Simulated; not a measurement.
System: a (100) slab cut from AcSe (Pm-3m), of composition Ac3Se4 (not the bulk's), ended by Se planes, 7 atoms in the cell.

```
Se Ac
1.0
     3.84628    0.00000    0.00000
     0.00000    3.84628    0.00000
     0.00000    0.00000   26.53884
Se Ac
4 3
Cartesian
  1.9231 1.9231 7.6576
  1.9231 1.9231 11.3988
  1.9231 1.9231 15.1400
  1.9231 1.9231 18.8813
  0.0000 0.0000 9.0503
  0.0000 0.0000 13.2694
  0.0000 0.0000 17.4886
```

Method: DFT PBE, scalar-relativistic, plane waves, PAW, no spin polarisation, 9×9×1 k mesh.

What will the band structure look like? The path is X–Γ–M–X.

A metal: 3 bands cross the Fermi level along this path. Bands cross the Fermi level on every line of the path. At X the nearest levels lie 0.29 eV below and 0.56 eV above the Fermi level.

Spin-orbit coupling is left out, which matters for Ac.

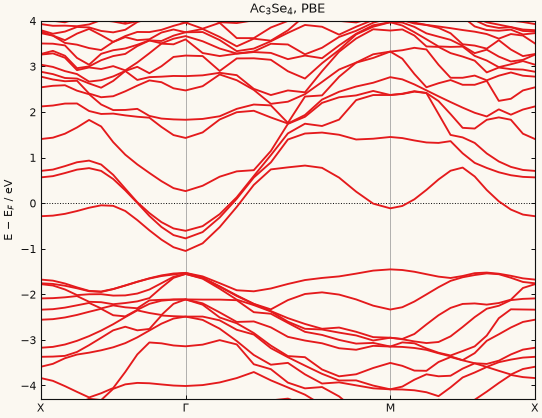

Band structure. Energies are counted from the Fermi level.

The PBE single point behind this (7 atoms in its input) needed 8.4 min (wall time) on 2 threads of Arm Neoverse N1, with a peak memory of 2.6 GiB. The host was shared, and the program was a development build.
